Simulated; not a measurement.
## Exact exchange and the HOMO–LUMO gap of C3H6O3

C3H6O3: 12 atoms, total charge 0, spin state singlet. SMILES: `C1OCOCO1`. Geometry: relaxed at PBE0-D4/def2-TZVP. The six-membered ring is boat-like, not the chair, which as a rule lies lower.

The HOMO–LUMO gap y, in eV, basis def2-SVP; a is the functional's share of exact exchange. Programs: an electronic-structure code.

```
functional  program     a  y (eV)
       PBE  unnamed     0    6.93
    revPBE  unnamed     0    6.99
     B3LYP  unnamed   0.2       ?
      PBE0  unnamed  0.25    9.51
     BHLYP  unnamed   0.5   11.82
```

Problem. Fit y = c + s·a to the known rows and predict B3LYP.

Solution. 
1. Means of the 4 rows: a = 0.1875, y = 8.812.
2. Σ(Δa)² = 0.17188, Σ(Δa·Δy) = 1.6781, so the slope is 1.6781/0.17188 = 9.7632.
3. Intercept: 8.812 − (9.7632) × 0.1875 = 6.981. The largest residual of the fit is 0.088.
4. B3LYP: 6.981 + (9.7632) × 0.2 = 8.93 eV.

The run gave 8.88 eV, so the prediction is off by +0.05 eV, within the scatter of the fit. Exact exchange lowers occupied levels and raises empty ones.

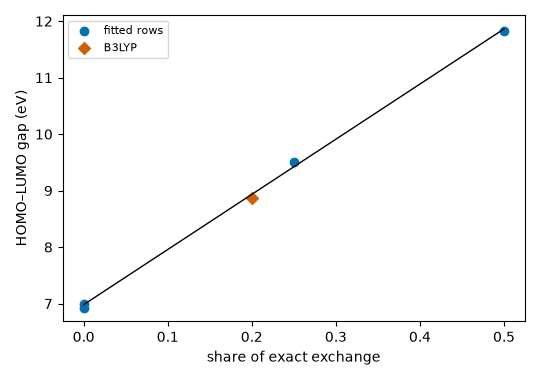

The fitted line, with the withheld row.

Time and hardware: 5 timed runs behind this (inputs of 12 atoms) took 6 to 7.8 s of wall time each (median 7.2 s), on one thread of Intel Xeon 6975P-C (Granite Rapids). Launch command of the longest: `dft run job.yaml --threads 1 --pin off --max-ram 3480MiB --events-out events.jsonl --progress --plain --runs-dir runs`. The hosts were shared, and the program was a development build.
